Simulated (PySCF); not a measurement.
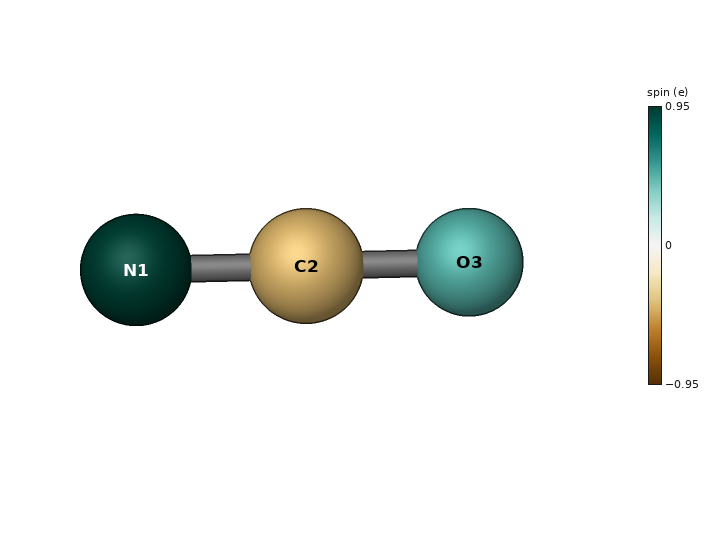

Atoms are coloured by their Mulliken spin populations. State: neutral, doublet. The geometry was computed by an optimisation with PBE0-D3(BJ)/def2-SVP. No frequency run is at hand to confirm it as a minimum. Method: UHF, IGLO-III on C N O, non-relativistic (PySCF 2.14.0).

List the Mulliken spin populations.

| atom | value (e) |
| --- | --- |
| N1 | 0.94 |
| C2 | −0.43 |
| O3 | 0.49 |

The run warned: <S^2> over 10 % above the exact value; orbitally degenerate or nearly so: second-order g, spin-orbit hyperfine and D do not apply.

Mulliken values depend strongly on the basis set.

Timing: the PySCF run behind this (3 atoms in its input) took 3.6 s (wall time) on one thread (processor not recorded).
